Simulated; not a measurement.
**CH₆B₂Si: geometry relaxation (part 2 of 2)**

CH₆B₂Si, SMILES B=C[SiH2]B; RKS B3LYP-D4/def2-SVP. It belongs to a series of runs on one base structure; here: end point A relaxed.

Geometry of the input (Å):
```
B  -1.2091  1.5092  -0.0712
C  0.1148  1.3619  -0.4106
Si 0.9549  -0.3409  -0.1857
B  -0.3891  -1.5443  0.5463
H  -2.3156  1.5396  0.2369
H  0.8177  2.0734  -0.8077
H  2.1586  -0.0941  0.6436
H  1.5284  -0.6922  -1.5073
H  -0.5513  -1.6568  1.6997
H  -1.1092  -2.1558  -0.1441
```

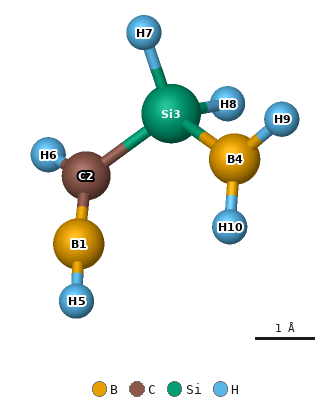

**Figure 1.** The geometry at step 19 of the log (ball-and-stick view, seen at a tilt; atoms are numbered from 1 in the order of the input).

## Trajectory as extended XYZ, continued
```
10
Properties=species:S:1:pos:R:3:forces:R:3 step=8 energy=-10358.91889
B    -1.1581    1.5009   -0.0894    0.0243  -0.0364   0.0073
C     0.1671    1.4293   -0.4494   -0.0187   0.0981  -0.0138
Si    0.9541   -0.2650   -0.2028   -0.0037  -0.0212   0.0030
B    -0.4104   -1.5560    0.5573    0.0048   0.0086  -0.0010
H    -2.2920    1.4489    0.2521   -0.0005  -0.0064  -0.0040
H     0.8135    2.2189   -0.8456    0.0000  -0.0469   0.0089
H     2.1355   -0.1291    0.7083   -0.0004   0.0046   0.0051
H     1.4812   -0.7589   -1.5156   -0.0008  -0.0024  -0.0063
H    -0.5433   -1.7041    1.7476   -0.0002  -0.0020   0.0021
H    -1.1475   -2.1848   -0.1626   -0.0048   0.0039  -0.0012
10
Properties=species:S:1:pos:R:3:forces:R:3 step=9 energy=-10358.92155
B    -1.1577    1.4920   -0.1080    0.0156  -0.0151   0.0009
C     0.1703    1.4425   -0.4580   -0.0607  -0.0285   0.0217
Si    0.9489   -0.2554   -0.1935    0.0004  -0.0085  -0.0018
B    -0.4119   -1.5500    0.5666    0.0132   0.0160  -0.0324
H    -2.2936    1.4204    0.2244    0.0090  -0.0165  -0.0056
H     0.8281    2.2229   -0.8430    0.0484   0.0454  -0.0235
H     2.1313   -0.1101    0.7145   -0.0032   0.0041   0.0010
H     1.4733   -0.7696   -1.5013   -0.0055   0.0026   0.0052
H    -0.4837   -1.7815    1.7458    0.0123  -0.0068   0.0705
H    -1.2050   -2.1111   -0.1476   -0.0295   0.0073  -0.0360
10
Properties=species:S:1:pos:R:3:forces:R:3 step=11 energy=-10358.92590
B    -1.1495    1.4641   -0.1243    0.0584  -0.1064   0.0254
C     0.1806    1.4528   -0.4731   -0.1005   0.0649  -0.0289
Si    0.9530   -0.2436   -0.1806    0.0196   0.0146   0.0135
B    -0.4261   -1.5235    0.5716   -0.0784  -0.1306   0.1163
H    -2.2772    1.3276    0.2200    0.0303   0.0326  -0.0304
H     0.8297    2.2365   -0.8692    0.0260  -0.0042   0.0143
H     2.1300   -0.0918    0.7349   -0.0210  -0.0001  -0.0200
H     1.4821   -0.7835   -1.4784   -0.0177   0.0005   0.0253
H    -0.4275   -1.8572    1.7416   -0.0113   0.0486  -0.2317
H    -1.2952   -1.9816   -0.1426    0.0947   0.0802   0.1162
10
Properties=species:S:1:pos:R:3:forces:R:3 step=12 energy=-10358.92834
B    -1.1443    1.4369   -0.1387    0.0439  -0.1010   0.0160
C     0.1875    1.4593   -0.4814   -0.1197   0.0963  -0.0152
Si    0.9558   -0.2363   -0.1772    0.0566  -0.0305  -0.0055
B    -0.4255   -1.5146    0.5754   -0.2308  -0.0700   0.1837
H    -2.2720    1.2681    0.1945    0.0566   0.0391  -0.0353
H     0.8331    2.2569   -0.8571    0.0090  -0.0519   0.0275
H     2.1336   -0.0851    0.7364   -0.0208   0.0072  -0.0173
H     1.4808   -0.7946   -1.4693   -0.0111   0.0026   0.0190
H    -0.3921   -1.8990    1.7340    0.0038   0.0450  -0.3413
H    -1.3567   -1.8917   -0.1164    0.2125   0.0633   0.1685
10
Properties=species:S:1:pos:R:3:forces:R:3 step=14 energy=-10358.95084
B    -1.1586    1.4380   -0.2118   -0.0370  -0.0482   0.0061
C     0.1866    1.4777   -0.4858    0.0194  -0.0217   0.0121
Si    0.9418   -0.2182   -0.1560   -0.0193  -0.0899   0.0484
B    -0.4185   -1.5175    0.6155    0.0483   0.0959  -0.0050
H    -2.3026    1.2704    0.0485    0.0063   0.0266  -0.0092
H     0.8558    2.2832   -0.7927    0.0012  -0.0027  -0.0116
H     2.1345   -0.0575    0.7357   -0.0256   0.0133  -0.0177
H     1.4430   -0.8359   -1.4335    0.0006   0.0202   0.0190
H    -0.2211   -2.1210    1.6453   -0.0212   0.0035  -0.1034
H    -1.4609   -1.7193    0.0347    0.0274   0.0029   0.0615
10
Properties=species:S:1:pos:R:3:forces:R:3 step=15 energy=-10358.95974
B    -1.1786    1.4470   -0.2580    0.0887  -0.0142   0.0255
C     0.1844    1.4791   -0.4456   -0.0946  -0.1065  -0.1147
Si    0.9411   -0.2166   -0.1325    0.0139   0.0095   0.0323
B    -0.4040   -1.5213    0.6363    0.0007  -0.0270   0.0281
H    -2.3367    1.2981   -0.0588   -0.0023   0.0318  -0.0005
H     0.8596    2.2653   -0.7864   -0.0082   0.0692   0.0449
H     2.1487   -0.0549    0.7396   -0.0357  -0.0179  -0.0028
H     1.4333   -0.8216   -1.4206   -0.0083  -0.0031   0.0293
H    -0.1305   -2.2562    1.5576   -0.0172   0.0272  -0.0822
H    -1.5172   -1.6190    0.1685    0.0629   0.0309   0.0400
10
Properties=species:S:1:pos:R:3:forces:R:3 step=16 energy=-10358.97479
B    -1.1934    1.4657   -0.2694   -0.0386   0.0400  -0.0146
C     0.1619    1.4494   -0.5060    0.0922  -0.0236   0.0049
Si    0.9416   -0.2137   -0.1176   -0.0266  -0.0127   0.0407
B    -0.3881   -1.5387    0.6294   -0.0430  -0.0111  -0.0134
H    -2.3552    1.3931   -0.0426    0.0449  -0.0113  -0.0087
H     0.8367    2.2442   -0.8362   -0.0756   0.0170  -0.0028
H     2.1050   -0.0213    0.8059   -0.0047   0.0085  -0.0132
H     1.4995   -0.8465   -1.3635   -0.0004  -0.0109   0.0035
H    -0.0622   -2.3867    1.4224    0.0226  -0.0231  -0.0089
H    -1.5459   -1.5455    0.2777    0.0293   0.0271   0.0126
10
Properties=species:S:1:pos:R:3:forces:R:3 step=18 energy=-10358.97781
B    -1.1990    1.4938   -0.2863   -0.0231   0.0055  -0.0167
C     0.1587    1.4446   -0.5142    0.0648  -0.0166  -0.0724
Si    0.9399   -0.2034   -0.0747   -0.0474   0.0711   0.0572
B    -0.3811   -1.5456    0.6509   -0.0171  -0.2615  -0.1376
H    -2.3641    1.4572   -0.0700    0.0338  -0.0021   0.0106
H     0.8025    2.2301   -0.9245   -0.0376  -0.0268   0.0521
H     2.0857    0.0047    0.8678    0.0050  -0.0091  -0.0141
H     1.5192   -0.8690   -1.2965   -0.0086   0.0208   0.0280
H     0.0077   -2.5361    1.2395   -0.0977   0.2010  -0.0343
H    -1.5696   -1.4761    0.4079    0.1279   0.0178   0.1272
10
Properties=species:S:1:pos:R:3:forces:R:3 step=19 energy=-10358.98613
B    -1.2013    1.4931   -0.3084   -0.0061  -0.0148   0.0043
C     0.1571    1.4358   -0.5307   -0.0285   0.0166  -0.0005
Si    0.9348   -0.2065   -0.0852    0.0067  -0.0394   0.0118
B    -0.3797   -1.5602    0.6374   -0.0237   0.0037  -0.0071
H    -2.3647    1.4610   -0.0889    0.0015   0.0036  -0.0045
H     0.8043    2.2299   -0.9117    0.0175   0.0199  -0.0095
H     2.0604    0.0001    0.8836   -0.0073  -0.0071  -0.0017
H     1.5539   -0.8478   -1.2976   -0.0001  -0.0004   0.0078
H     0.0133   -2.5611    1.1865    0.0051   0.0109  -0.0115
H    -1.5780   -1.4442    0.5150    0.0349   0.0071   0.0108
10
Properties=species:S:1:pos:R:3:forces:R:3 step=21 energy=-10358.98750
B    -1.2043    1.4865   -0.3311    0.0161   0.0426  -0.0131
C     0.1561    1.4396   -0.5424    0.0028  -0.0519   0.0227
Si    0.9274   -0.2061   -0.0843    0.0206   0.0246  -0.0219
B    -0.3806   -1.5616    0.6417   -0.0622  -0.0101   0.0158
H    -2.3695    1.4571   -0.1236   -0.0076  -0.0197   0.0051
H     0.8092    2.2293   -0.9242   -0.0129   0.0000  -0.0031
H     2.0281   -0.0058    0.9153   -0.0035  -0.0001   0.0078
H     1.5829   -0.8351   -1.2819   -0.0030  -0.0010   0.0003
H     0.0309   -2.6163    1.0672   -0.0376   0.0454  -0.0208
H    -1.5801   -1.3877    0.6633    0.0873  -0.0300   0.0071
10
Properties=species:S:1:pos:R:3:forces:R:3 step=22 energy=-10358.98785
B    -1.2038    1.4860   -0.3281    0.0030   0.0228  -0.0051
C     0.1565    1.4389   -0.5397    0.0100  -0.0327   0.0041
Si    0.9305   -0.2055   -0.0852    0.0033   0.0035  -0.0078
B    -0.3803   -1.5593    0.6396   -0.0448  -0.0013   0.0179
H    -2.3689    1.4527   -0.1195   -0.0032  -0.0101   0.0026
H     0.8072    2.2288   -0.9250   -0.0085   0.0067  -0.0007
H     2.0314   -0.0060    0.9144   -0.0002  -0.0006   0.0008
H     1.5815   -0.8359   -1.2846    0.0016   0.0043   0.0026
H     0.0250   -2.6099    1.0772   -0.0122   0.0187  -0.0151
H    -1.5790   -1.3898    0.6508    0.0510  -0.0113   0.0005
10
Properties=species:S:1:pos:R:3:forces:R:3 step=23 energy=-10358.98805
B    -1.2035    1.4846   -0.3292   -0.0049   0.0063   0.0011
C     0.1567    1.4374   -0.5412    0.0085  -0.0147   0.0035
Si    0.9318   -0.2051   -0.0851    0.0038  -0.0054  -0.0034
B    -0.3805   -1.5572    0.6406   -0.0439   0.0061  -0.0028
H    -2.3683    1.4474   -0.1192   -0.0025  -0.0020  -0.0002
H     0.8054    2.2287   -0.9268   -0.0023   0.0079  -0.0042
H     2.0307   -0.0052    0.9166    0.0003   0.0008   0.0021
H     1.5861   -0.8344   -1.2832    0.0001   0.0023   0.0033
H     0.0193   -2.6131    1.0669    0.0067  -0.0014  -0.0011
H    -1.5777   -1.3832    0.6606    0.0343   0.0002   0.0017
10
Properties=species:S:1:pos:R:3:forces:R:3 step=25 energy=-10358.98815 accepted=F
B    -1.2033    1.4766   -0.3354   -0.0121  -0.0121   0.0032
C     0.1575    1.4357   -0.5457    0.0193   0.0039  -0.0263
Si    0.9348   -0.2044   -0.0838   -0.0066   0.0168   0.0065
B    -0.3835   -1.5502    0.6417    0.0048  -0.0690  -0.0073
H    -2.3685    1.4291   -0.1276    0.0073   0.0103   0.0013
H     0.7994    2.2251   -0.9479   -0.0082  -0.0069   0.0133
H     2.0143   -0.0064    0.9403    0.0056  -0.0012  -0.0009
H     1.6112   -0.8258   -1.2726   -0.0009   0.0062   0.0049
H     0.0085   -2.6400    0.9917   -0.0286   0.0587  -0.0063
H    -1.5702   -1.3397    0.7393    0.0196  -0.0066   0.0114
10
Properties=species:S:1:pos:R:3:forces:R:3 step=26 energy=-10358.98837
B    -1.2035    1.4787   -0.3348   -0.0080  -0.0081   0.0024
C     0.1568    1.4348   -0.5477    0.0101   0.0043   0.0003
Si    0.9335   -0.2052   -0.0855   -0.0001   0.0042  -0.0082
B    -0.3830   -1.5534    0.6398   -0.0021  -0.0207   0.0064
H    -2.3682    1.4350   -0.1243    0.0025   0.0063  -0.0014
H     0.8014    2.2273   -0.9385   -0.0035  -0.0029  -0.0010
H     2.0178   -0.0059    0.9330    0.0012   0.0003   0.0031
H     1.6066   -0.8274   -1.2760   -0.0008   0.0015   0.0032
H     0.0108   -2.6321    1.0142   -0.0067   0.0166  -0.0059
H    -1.5721   -1.3516    0.7197    0.0073  -0.0015   0.0010
10
Properties=species:S:1:pos:R:3:forces:R:3 step=28 energy=-10358.98842
B    -1.2037    1.4778   -0.3363    0.0000  -0.0065  -0.0002
C     0.1567    1.4337   -0.5503   -0.0019   0.0038  -0.0029
Si    0.9336   -0.2052   -0.0853    0.0027   0.0044   0.0006
B    -0.3834   -1.5536    0.6397    0.0009  -0.0177  -0.0009
H    -2.3682    1.4352   -0.1251    0.0011   0.0054   0.0001
H     0.7991    2.2248   -0.9473   -0.0007  -0.0032   0.0017
H     2.0109   -0.0059    0.9413    0.0000  -0.0002   0.0007
H     1.6160   -0.8236   -1.2719   -0.0019   0.0001   0.0017
H     0.0080   -2.6405    0.9923   -0.0082   0.0165  -0.0033
H    -1.5691   -1.3427    0.7429    0.0079  -0.0027   0.0025
10
Properties=species:S:1:pos:R:3:forces:R:3 step=29 energy=-10358.98846
B    -1.2040    1.4780   -0.3372    0.0055  -0.0021  -0.0023
C     0.1562    1.4326   -0.5527   -0.0089   0.0015  -0.0002
Si    0.9335   -0.2052   -0.0852    0.0029   0.0006   0.0043
B    -0.3831   -1.5547    0.6391   -0.0007  -0.0056  -0.0015
H    -2.3683    1.4380   -0.1249   -0.0005   0.0026   0.0007
H     0.7979    2.2231   -0.9522    0.0011  -0.0022   0.0011
H     2.0065   -0.0054    0.9463   -0.0013  -0.0003  -0.0017
H     1.6213   -0.8218   -1.2693   -0.0008  -0.0002   0.0003
H     0.0070   -2.6451    0.9808   -0.0052   0.0086  -0.0017
H    -1.5669   -1.3396    0.7554    0.0079  -0.0029   0.0010
```

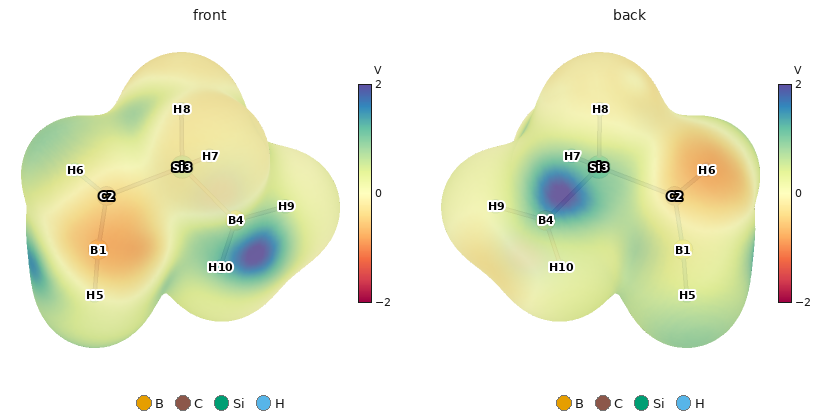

**Figure 2.** The electrostatic potential painted on the density surface at 0.002 e/bohr³, seen at a tilt and from behind; red is negative and blue positive.

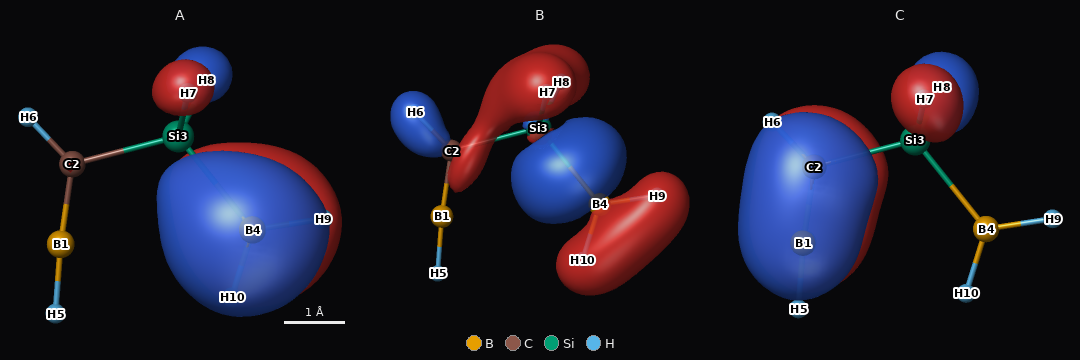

**Figure 3.** Three frontier orbitals at ±0.1 Å⁻³ᐟ² (blue and red are the two phases). B is the HOMO−1 (−8.05 eV). It lies mainly on B4 (35 %) and Si3 (35 %). C is the HOMO (−6.61 eV). A is the LUMO (−2.52 eV). Its weight (Hirshfeld) is mainly on B4 (65 %) and Si3 (15 %). The HOMO–LUMO gap is 4.09 eV between the orbital energies.

## Key numbers

```json
{"quantity": "outcome", "value": "converged"}
{"quantity": "total energy", "value": "−10358.9887 eV"}
{"quantity": "mean-field energy", "value": "−10358.6586 eV"}
{"quantity": "largest force (length of the vector) at the end", "value": "0.010 eV/Å"}
{"quantity": "wall time", "value": "3.2 min"}
{"quantity": "peak memory", "value": "0.18 GiB"}
```

Hardware used: one thread of AMD EPYC (Zen 3). The host was shared with other jobs. The program was a development build.
